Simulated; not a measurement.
# C2H8FNSi: molecular dynamics

Aim: follow the molecule's vibrations and see whether its bonds hold. The start is relaxed first. Runs: 337 steps of 0.5 fs at constant energy, with velocities drawn for 500 K; 400 steps of 0.5 fs at constant energy, with velocities drawn for 500 K. SMILES of the start: FCNC[SiH3].

Program: an electronic-structure code. Level of theory: RKS PBE/STO-3G. These are calculated values, not measurements.

### Step 1. The system as given

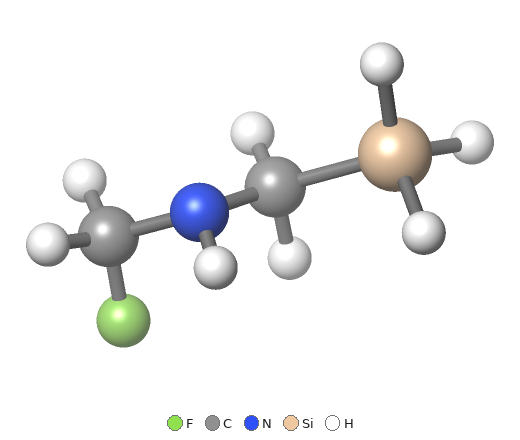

Start, viewed from a free direction; fluorine green, carbon grey, nitrogen blue, silicon light orange, hydrogen white.

As a file:

```xyz
13

F    -1.3209    1.5802    1.3952
C    -0.0225    1.5347    1.3044
N     0.2819    0.2129    0.8015
C    -0.0895    0.0484   -0.5696
Si    0.2985   -1.6583   -1.2608
H     0.3561    2.3509    0.6551
H     0.4147    1.6872    2.3135
H    -0.1392   -0.4302    1.4139
H     0.2867    0.8159   -1.1737
H    -1.2506    0.1513   -0.5861
H    -0.2649   -1.8178   -2.5925
H    -0.2532   -2.7118   -0.3607
H     1.7233   -1.7982   -1.3254
```

### Step 2. Preparing the start

Input file input.yaml:

```yaml
crystal:
  periodic: [false, false, false]
  atoms:
    - { symbol: F, position_ang: [-1.3209, 1.5802, 1.3952] }
    - { symbol: C, position_ang: [-0.0225, 1.5347, 1.3044] }
    - { symbol: "N", position_ang: [0.2819, 0.2129, 0.8015] }
    - { symbol: C, position_ang: [-0.0895, 0.0484, -0.5696] }
    - { symbol: Si, position_ang: [0.2985, -1.6583, -1.2608] }
    - { symbol: H, position_ang: [0.3561, 2.3509, 0.6551] }
    - { symbol: H, position_ang: [0.4147, 1.6872, 2.3135] }
    - { symbol: H, position_ang: [-0.1392, -0.4302, 1.4139] }
    - { symbol: H, position_ang: [0.2867, 0.8159, -1.1737] }
    - { symbol: H, position_ang: [-1.2506, 0.1513, -0.5861] }
    - { symbol: H, position_ang: [-0.2649, -1.8178, -2.5925] }
    - { symbol: H, position_ang: [-0.2532, -2.7118, -0.3607] }
    - { symbol: H, position_ang: [1.7233, -1.7982, -1.3254] }
basis:
  gaussian: { orbitals: STO-3G }
hamiltonian:
  xc: pbe
relax:
  f_tol: 0.02
  max_steps: 40
scf:
  lower_state_search: "off"
output:
  orbitals: {}
```

Launch:

```sh
> dft run input.yaml --threads 1 --pin off --max-ram 2048MiB --backend cpu --events-out ev --progress --plain --runs-dir out
```

The log of the run, cut to the lines that bear on the results:

```text
Warning: RAYON_NUM_THREADS=1 ignored (pool sized by the plan → 1); use --threads N
[...]
Functional definition: PBE
[...]
547 factors; integrals over basis functions are off by at most 1.2e-5 eV
[...]
mean field -14099.08104862 eV, -518.1316718365 hartree, gradient 8.0e-6 eV, S^2 0.000000; 0 other end points of the search recorded, 0 dependent functions left out
[...]
reference -14099.08107204 eV, -518.1316726972 hartree; 25, 25 occupied and 12, 12 virtual orbitals, 547 factors
relax step   1: F+E_penalty+E_count = -14099.08104862 eV  Δ(F+E_penalty+E_count) = +0.000e0 eV  max|allowed force component| = 7.296e0 eV/Å  Δτ_max = 0.0000 Å  (13 SCF iters, accepted)
[...]
relax step   7: F+E_penalty+E_count = -14100.33318313 eV  Δ(F+E_penalty+E_count) = -3.610e-4 eV  max|allowed force component| = 2.165e-2 eV/Å  Δτ_max = 0.0180 Å  (18 SCF iters, accepted)
[...]
relax step   8: F+E_penalty+E_count = -14100.33332392 eV  Δ(F+E_penalty+E_count) = -1.408e-4 eV  max|allowed force component| = 4.069e-3 eV/Å  Δτ_max = 0.0097 Å  (13 SCF iters, accepted)
Total energy: -14100.33334746 eV, -518.1776929700 hartree
Atom 0 at    -1.464268     1.710345     1.366403 Å, force     0.000255     0.000494     0.000078 eV/Å
Atom 1 at    -0.056230     1.569118     1.353467 Å, force     0.000180     0.002494     0.002894 eV/Å
Atom 2 at     0.444074     0.232983     0.802390 Å, force    -0.000139    -0.003337     0.001703 eV/Å
Atom 3 at    -0.147726     0.027380    -0.596623 Å, force    -0.000866    -0.004069    -0.003425 eV/Å
Atom 4 at     0.294610    -1.689611    -1.264716 Å, force     0.000465     0.001422    -0.000341 eV/Å
Atom 5 at     0.410051     2.373307     0.716360 Å, force     0.000033     0.001808    -0.000679 eV/Å
Atom 6 at     0.354180     1.654569     2.400352 Å, force     0.000311    -0.000630    -0.001409 eV/Å
Atom 7 at    -0.055897    -0.493727     1.413599 Å, force    -0.002406     0.001498     0.002450 eV/Å
Atom 8 at     0.292767     0.810983    -1.247526 Å, force    -0.000954     0.000126     0.002669 eV/Å
Atom 9 at    -1.252444     0.184665    -0.611608 Å, force     0.001496     0.000869    -0.002533 eV/Å
Atom 10 at    -0.315003    -1.869619    -2.573956 Å, force     0.000347     0.000236     0.001114 eV/Å
Atom 11 at    -0.219934    -2.708078    -0.361576 Å, force     0.002013    -0.000008     0.000895 eV/Å
Atom 12 at     1.736219    -1.837116    -1.381767 Å, force    -0.000735    -0.000904    -0.003413 eV/Å
Dipole moment:    -0.119663    -0.035899    -0.031464 e Å
Checks for a lower state left out: stability, starts, cluster_reference, orbital_swaps, neighbouring_geometries, increment
```

Wall time 30 s (1 thread of Arm Neoverse N1, shared host); peak memory 0.14 GiB.

The steps of the relaxation:

| step | energy from step 1 (eV) | largest force component (eV/Å) |
| --- | --- | --- |
| 1 | 0.0000 | 7.2956 |
| 2 | -1.1170 | 1.4818 |
| 3 | -1.2274 | 0.4562 |
| 4 | -1.2432 | 0.2955 |
| 5 | -1.2508 | 0.1904 |
| 6 | -1.2518 | 0.0526 |
| 7 | -1.2521 | 0.0216 |
| 8 | -1.2523 | 0.0041 |

Step 1 is the start.

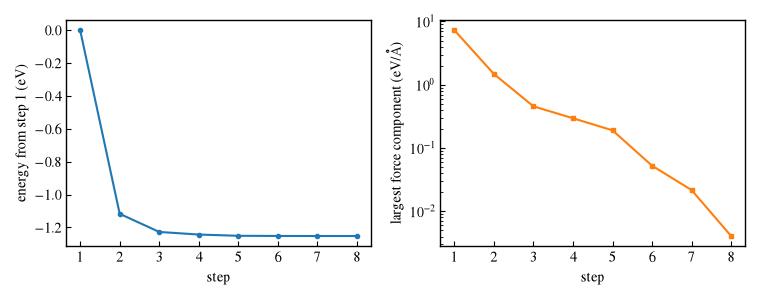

How energy and force went from step to step.

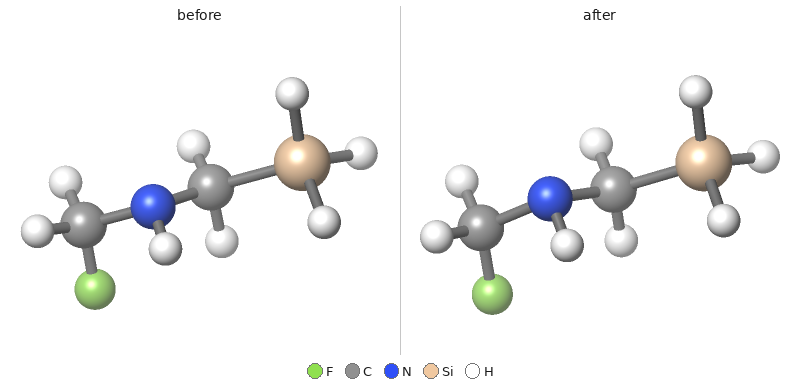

The structure before (left) and after (right), drawn at the same scale.

After: Bond lengths: F1–C2 1.415 Å, C2–N3 1.529 Å, N3–C4 1.533 Å, C4–Si5 1.895 Å, C2–H6 1.127 Å, C2–H7 1.128 Å, N3–H8 1.073 Å, C4–H9 1.110 Å, C4–H10 1.116 Å, Si5–H11 1.455 Å, Si5–H12 1.455 Å, Si5–H13 1.454 Å. Angles (14 of 21 angles, heavy atoms first): F1–C2–N3 114.6°, C2–N3–C4 108.6°, N3–C4–Si5 110.7°, F1–C2–H6 110.2°, F1–C2–H7 110.2°, N3–C2–H6 106.5°, N3–C2–H7 106.4°, C2–N3–H8 103.5°, C4–N3–H8 104.4°, N3–C4–H9 106.7°, N3–C4–H10 112.1°, Si5–C4–H9 109.9°, Si5–C4–H10 110.7°, C4–Si5–H11 109.4°.

### Step 3. Run 1

337 steps of 0.5 fs at constant energy, with velocities drawn for 500 K, from the relaxed start. H is given a mass of 2.014 u.

Input file input.yaml:

```yaml
crystal:
  periodic: [false, false, false]
  atoms:
    - { symbol: F, position_ang: [-1.464268, 1.710345, 1.366403] }
    - { symbol: C, position_ang: [-0.05623, 1.569118, 1.353467] }
    - { symbol: "N", position_ang: [0.444074, 0.232983, 0.80239] }
    - { symbol: C, position_ang: [-0.147726, 0.02738, -0.596623] }
    - { symbol: Si, position_ang: [0.29461, -1.689611, -1.264716] }
    - { symbol: H, position_ang: [0.410051, 2.373307, 0.71636] }
    - { symbol: H, position_ang: [0.35418, 1.654569, 2.400352] }
    - { symbol: H, position_ang: [-0.055897, -0.493727, 1.413599] }
    - { symbol: H, position_ang: [0.292767, 0.810983, -1.247526] }
    - { symbol: H, position_ang: [-1.252444, 0.184665, -0.611608] }
    - { symbol: H, position_ang: [-0.315003, -1.869619, -2.573956] }
    - { symbol: H, position_ang: [-0.219934, -2.708078, -0.361576] }
    - { symbol: H, position_ang: [1.736219, -1.837116, -1.381767] }
basis:
  gaussian: { orbitals: STO-3G }
hamiltonian:
  xc: pbe
md:
  timestep: 0.5
  n_steps: 337
  ensemble: nve
  temperature: 500.0
  initial_velocities: maxwell_boltzmann
  seed: 682495
  masses: [{ species: H, mass: 2.014 }]
scf:
  lower_state_search: "off"
```

Launch:

```sh
> dft run input.yaml --threads 1 --pin off --max-ram 2048MiB --backend cpu --events-out ev --progress --plain --runs-dir out
```

The log of the run, cut to the lines that bear on the results:

```text
Warning: RAYON_NUM_THREADS=1 ignored (pool sized by the plan → 1); use --threads N
[...]
[... 1 set-up line as earlier in the session ...]
[...]
543 factors; integrals over basis functions are off by at most 1.2e-5 eV
[...]
mean field -14100.33331996 eV, -518.1776919593 hartree, gradient 6.1e-6 eV, S^2 0.000000; 0 other end points of the search recorded, 0 dependent functions left out
[...]
reference -14100.33334355 eV, -518.1776928263 hartree; 25, 25 occupied and 12, 12 virtual orbitals, 543 factors
md step     0: t =     0.00 fs  T =   500.0 K  F+E_penalty+E_count = -14100.33331996 eV  E_kin = 0.710930 eV  conserved = -14099.62238997 eV  (13 SCF iters)
[...]
md step    19: t =     9.50 fs  T =   186.7 K  F+E_penalty+E_count = -14099.88652677 eV  E_kin = 0.265455 eV  conserved = -14099.62107140 eV  (13 SCF iters)
[...]
md step    38: t =    19.00 fs  T =   227.3 K  F+E_penalty+E_count = -14099.94416378 eV  E_kin = 0.323174 eV  conserved = -14099.62099014 eV  (19 SCF iters)
[...]
md step    57: t =    28.50 fs  T =   295.7 K  F+E_penalty+E_count = -14100.04196322 eV  E_kin = 0.420410 eV  conserved = -14099.62155355 eV  (19 SCF iters)
[...]
md step    76: t =    38.00 fs  T =   258.7 K  F+E_penalty+E_count = -14099.98878276 eV  E_kin = 0.367851 eV  conserved = -14099.62093160 eV  (19 SCF iters)
md step    77: t =    38.50 fs  T =   254.6 K  F+E_penalty+E_count = -14099.98272708 eV  E_kin = 0.362018 eV  conserved = -14099.62070913 eV  (19 SCF iters)
md step    78: t =    39.00 fs  T =   255.0 K  F+E_penalty+E_count = -14099.98304853 eV  E_kin = 0.362513 eV  conserved = -14099.62053578 eV  (19 SCF iters)
```

### Step 4. The log goes on: dynamics from the start

Output, continued, cut to the lines that bear on the results:

```text
md step    79: t =    39.50 fs  T =   261.6 K  F+E_penalty+E_count = -14099.99246133 eV  E_kin = 0.371996 eV  conserved = -14099.62046535 eV  (19 SCF iters)
[...]
md step   105: t =    52.50 fs  T =   228.4 K  F+E_penalty+E_count = -14099.94617371 eV  E_kin = 0.324742 eV  conserved = -14099.62143213 eV  (19 SCF iters)
[...]
md step   131: t =    65.50 fs  T =   197.3 K  F+E_penalty+E_count = -14099.90144424 eV  E_kin = 0.280517 eV  conserved = -14099.62092696 eV  (19 SCF iters)
[...]
md step   157: t =    78.50 fs  T =   299.5 K  F+E_penalty+E_count = -14100.04741703 eV  E_kin = 0.425907 eV  conserved = -14099.62150957 eV  (19 SCF iters)
[...]
md step   182: t =    91.00 fs  T =   184.0 K  F+E_penalty+E_count = -14099.88228704 eV  E_kin = 0.261587 eV  conserved = -14099.62070040 eV  (13 SCF iters)
md step   183: t =    91.50 fs  T =   181.4 K  F+E_penalty+E_count = -14099.87853195 eV  E_kin = 0.257870 eV  conserved = -14099.62066225 eV  (13 SCF iters)
```

### Step 5. More of the same log: dynamics from the start

The log, continued, cut to the lines that bear on the results:

```text
md step   184: t =    92.00 fs  T =   183.3 K  F+E_penalty+E_count = -14099.88127748 eV  E_kin = 0.260603 eV  conserved = -14099.62067498 eV  (13 SCF iters)
[...]
md step   205: t =   102.50 fs  T =   190.6 K  F+E_penalty+E_count = -14099.89208656 eV  E_kin = 0.271044 eV  conserved = -14099.62104265 eV  (19 SCF iters)
[...]
md step   226: t =   113.00 fs  T =   298.5 K  F+E_penalty+E_count = -14100.04573471 eV  E_kin = 0.424421 eV  conserved = -14099.62131354 eV  (19 SCF iters)
[...]
md step   247: t =   123.50 fs  T =   345.8 K  F+E_penalty+E_count = -14100.11320760 eV  E_kin = 0.491747 eV  conserved = -14099.62146069 eV  (19 SCF iters)
[...]
md step   336: t =   168.00 fs  T =   279.5 K  F+E_penalty+E_count = -14100.01875407 eV  E_kin = 0.397442 eV  conserved = -14099.62131166 eV  (19 SCF iters)
[...]
Atom 5 at     0.526308     2.488719     0.798807 Å, force    -0.817471    -1.013435     0.694186 eV/Å
Atom 6 at     0.264745     1.634164     2.476710 Å, force     0.555841     0.155954    -0.137382 eV/Å
Atom 7 at    -0.072037    -0.393498     1.488091 Å, force    -0.095148    -0.221419    -0.175354 eV/Å
Atom 8 at     0.259241     0.781611    -1.246805 Å, force    -0.586786    -0.122727    -0.016433 eV/Å
Atom 9 at    -1.309440     0.128525    -0.541948 Å, force    -0.695656     0.427319    -0.216546 eV/Å
Atom 10 at    -0.150556    -1.799316    -2.657231 Å, force    -0.170456    -0.075991     0.051069 eV/Å
Atom 11 at    -0.182597    -2.876317    -0.511071 Å, force    -0.104732     0.411418    -0.084095 eV/Å
Atom 12 at     1.666064    -1.724370    -1.280372 Å, force     2.100823    -0.155194    -0.004772 eV/Å
Dipole moment:    -0.150765    -0.024422     0.006840 e Å
Checks for a lower state left out: stability, starts, cluster_reference, orbital_swaps, neighbouring_geometries, increment
```

It took 16 min on 1 thread of Arm Neoverse N1, shared host; peak memory 0.082 GiB.

### Step 6. The trajectory

The trajectory, every 13 steps (energies from step 0):

```csv
time (fs),T (K),potential energy change (meV/atom),total energy change (meV/atom)
0.0,500,0.0,0.00
6.5,195,33.5,0.11
13.0,231,29.6,0.11
19.5,208,32.1,0.12
26.0,270,25.2,0.09
32.5,216,31.1,0.13
39.0,255,26.9,0.14
45.5,294,22.6,0.09
52.0,227,30.0,0.07
58.5,214,31.4,0.10
65.0,189,34.2,0.12
71.5,311,20.7,0.07
78.0,287,23.4,0.08
84.5,254,27.0,0.10
91.0,184,34.7,0.13
97.5,214,31.4,0.09
104.0,233,29.3,0.10
110.5,325,19.2,0.09
117.0,207,32.2,0.13
123.5,346,16.9,0.07
130.0,192,33.8,0.10
136.5,243,28.3,0.10
143.0,188,34.3,0.14
149.5,336,18.0,0.09
156.0,295,22.5,0.09
162.5,193,33.8,0.14
168.5,255,26.9,0.10
```

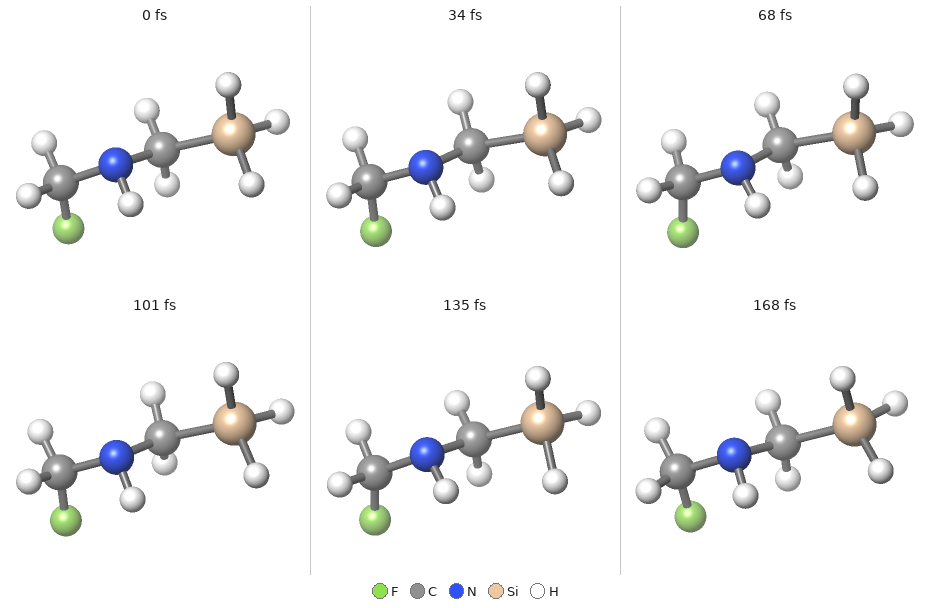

Six frames of the run, seen from a free direction. Sticks join atoms within a bonding distance in each frame.

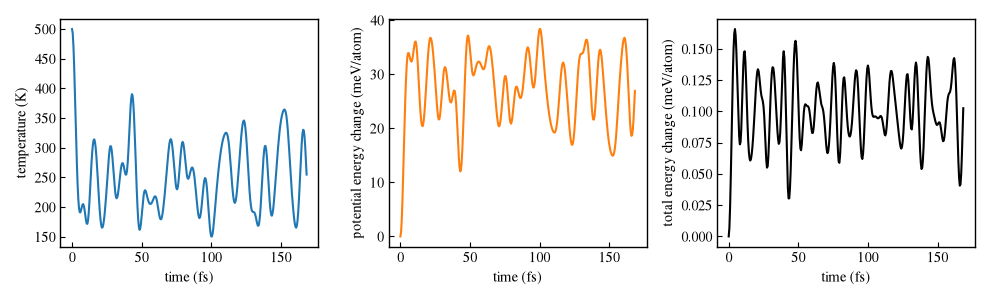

Time series of the run, each on its own scale.

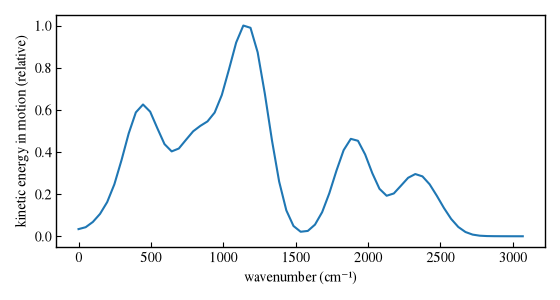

Power spectrum of the mass-weighted velocities; a run of 168 fs resolves no finer than about 400 cm⁻¹.

Maxima of the velocity power spectrum (cm⁻¹, relative height; resolution about 400 cm⁻¹): 450 (63), 1140 (100), 1880 (46), 2330 (30).

### Step 7. Frames from the trajectory

Positions (Å) and forces (eV/Å):

```xyz
13
time_fs=21.0 T=169 dE=0.4722
F    -1.444    1.689    1.421   -1.115    0.516   -0.031
C    -0.060    1.601    1.369    1.538    1.651   -0.326
N     0.380    0.278    0.781    0.541   -1.154    0.929
C    -0.133   -0.003   -0.638   -0.049    2.588    0.070
Si    0.289   -1.729   -1.261    2.200    1.263   -0.573
H     0.453    2.444    0.775   -0.768   -0.510   -0.109
H     0.381    1.771    2.419   -0.214   -0.889   -0.469
H    -0.233   -0.351    1.385    0.152   -0.676    0.144
H     0.398    0.772   -1.257    0.248   -0.716   -0.064
H    -1.177    0.385   -0.750   -0.347   -0.915    0.073
H    -0.279   -1.868   -2.548   -0.542   -0.122   -1.001
H    -0.106   -2.821   -0.486   -0.612   -1.032    1.142
H     1.777   -1.785   -1.440   -1.031   -0.005    0.214
13
time_fs=42.0 T=367 dE=0.1902
F    -1.483    1.757    1.474    0.072   -0.315    0.173
C    -0.087    1.581    1.325   -0.247   -0.822    0.008
N     0.401    0.208    0.810   -0.673    0.227   -0.415
C    -0.075    0.043   -0.640   -0.197   -1.302   -0.295
Si    0.303   -1.716   -1.281    1.347    1.033    0.368
H     0.277    2.361    0.641    0.607    0.468   -0.713
H     0.475    1.660    2.273   -0.052    0.406    0.993
H    -0.182   -0.508    1.389    0.241    0.423   -0.372
H     0.431    0.774   -1.281    0.411    0.484   -0.024
H    -1.158    0.186   -0.824   -0.355    0.343    0.412
H    -0.345   -1.927   -2.536   -0.307   -0.131   -0.616
H    -0.203   -2.611   -0.302   -0.310   -0.741    0.505
H     1.762   -1.887   -1.416   -0.536   -0.073   -0.022
13
time_fs=63.0 T=183 dE=0.4525
F    -1.495    1.781    1.516    0.867   -0.341   -0.804
C    -0.087    1.561    1.287   -0.025   -0.100    0.997
N     0.372    0.177    0.793    0.374    1.524   -0.457
C    -0.081    0.083   -0.653    0.177   -1.348   -0.714
Si    0.335   -1.704   -1.276   -2.300   -0.058    0.505
H     0.343    2.243    0.449   -0.527   -0.227    1.301
H     0.381    1.724    2.334    0.182    0.070   -1.159
H    -0.097   -0.606    1.325   -0.588   -0.062    0.394
H     0.518    0.834   -1.266   -1.051   -0.379    0.634
H    -1.217    0.204   -0.728    1.064    0.368   -0.425
H    -0.385   -1.983   -2.536    0.302    0.174    0.367
H    -0.264   -2.591   -0.238    0.416    0.350   -0.580
H     1.695   -2.055   -1.441    1.110    0.030   -0.058
13
time_fs=84.0 T=250 dE=0.3572
F    -1.460    1.724    1.487    0.274    0.024    0.354
C    -0.039    1.604    1.353   -1.718   -0.647   -1.015
N     0.337    0.239    0.761    0.047   -0.788    1.079
C    -0.095    0.009   -0.706    0.589    0.727    1.905
Si    0.310   -1.717   -1.257   -1.216   -1.392   -0.258
H     0.268    2.409    0.670    0.868    0.628   -0.505
H     0.470    1.681    2.340    0.194    0.045    0.388
H    -0.325   -0.373    1.367    0.460   -0.104   -0.481
H     0.523    0.750   -1.216    0.001    0.331   -0.911
H    -1.147    0.224   -0.841   -1.181    0.509   -0.403
H    -0.315   -1.901   -2.603    0.351   -0.057    0.848
H    -0.174   -2.770   -0.280    0.327    0.988   -0.883
H     1.719   -1.794   -1.383    1.004   -0.265   -0.119
13
time_fs=105.5 T=268 dE=0.3305
F    -1.446    1.709    1.467   -0.764    0.462   -0.049
C    -0.065    1.590    1.339    1.604    1.018    0.948
N     0.355    0.255    0.791    0.191   -0.956   -1.111
C    -0.141    0.043   -0.669   -0.676    1.533   -0.698
Si    0.312   -1.725   -1.256    0.599   -0.202   -0.274
H     0.437    2.408    0.725   -0.621   -0.295   -0.242
H     0.461    1.704    2.366   -0.654   -0.386   -0.571
H    -0.293   -0.412    1.315    0.077   -0.223    0.363
H     0.385    0.764   -1.366    0.347   -0.484    0.752
H    -1.220    0.428   -0.830    0.822   -1.234    0.475
H    -0.247   -1.999   -2.588    0.095    0.223    0.281
H    -0.173   -2.802   -0.381    0.067    0.422   -0.008
H     1.807   -1.832   -1.359   -1.086    0.122    0.133
13
time_fs=126.5 T=266 dE=0.3348
F    -1.467    1.764    1.441   -0.654   -0.259   -0.295
C    -0.099    1.538    1.307    1.581    0.100    0.105
N     0.423    0.185    0.769   -0.379    1.029    0.246
C    -0.127    0.038   -0.614    0.527   -0.848   -1.297
Si    0.302   -1.684   -1.260    2.358    0.474    0.038
H     0.401    2.334    0.659   -0.462   -0.434   -0.114
H     0.398    1.650    2.291    0.168   -0.041    0.886
H     0.000   -0.614    1.347   -0.262    0.346    0.145
H     0.254    0.861   -1.233    0.601    0.171   -0.188
H    -1.201    0.121   -0.749   -1.391    0.212    0.542
H    -0.244   -1.933   -2.566   -0.240   -0.101   -0.385
H    -0.271   -2.535   -0.273   -0.339   -0.785    0.374
H     1.812   -1.891   -1.276   -1.509    0.137   -0.058
13
time_fs=147.5 T=286 dE=0.3055
F    -1.472    1.746    1.377    0.855   -0.493    0.369
C    -0.040    1.546    1.367   -1.029   -0.662   -0.122
N     0.443    0.210    0.760    0.121    0.568    1.571
C    -0.177    0.037   -0.620   -0.664   -0.749    0.753
Si    0.313   -1.681   -1.256    0.113    0.215   -0.154
H     0.339    2.285    0.651    0.883    1.108   -0.098
H     0.403    1.607    2.425   -0.277    0.190   -0.815
H    -0.043   -0.476    1.437    0.094   -0.328   -0.649
H     0.278    0.823   -1.270   -0.740    0.035    0.168
H    -1.315    0.087   -0.480    1.018    0.448   -0.994
H    -0.258   -1.855   -2.562   -0.069   -0.056   -0.514
H    -0.301   -2.655   -0.409   -0.187   -0.460    0.463
H     1.752   -1.921   -1.302   -0.118    0.186    0.022
13
time_fs=168.5 T=255 dE=0.3500
F    -1.430    1.671    1.327    0.005    0.853   -0.128
C    -0.009    1.625    1.383   -0.602   -0.010   -0.750
N     0.433    0.271    0.816    0.570   -0.332   -0.506
C    -0.222    0.015   -0.592    1.532   -0.351    1.112
Si    0.284   -1.710   -1.271   -1.691    0.434    0.161
H     0.526    2.489    0.799   -0.818   -1.013    0.694
H     0.265    1.634    2.477    0.556    0.156   -0.137
H    -0.072   -0.394    1.488   -0.095   -0.221   -0.175
H     0.259    0.782   -1.247   -0.587   -0.123   -0.016
H    -1.309    0.129   -0.542   -0.696    0.427   -0.216
H    -0.151   -1.799   -2.657   -0.171   -0.076    0.051
H    -0.183   -2.876   -0.511   -0.105    0.411   -0.084
H     1.666   -1.724   -1.280    2.101   -0.155   -0.005
```

On run 1: The temperature starts at 500 K and averages 252 K in the second half, where it ranges from 151 to 364 K; a mean near half the start is what vibrations about a minimum give, since they share energy equally between motion and strain. The total energy strays from its start by at most 0.17 meV/atom, 0.6 % of the mean kinetic energy, which is good for a step of 0.5 fs. The bonds all hold.

[end of part 1 of 2]
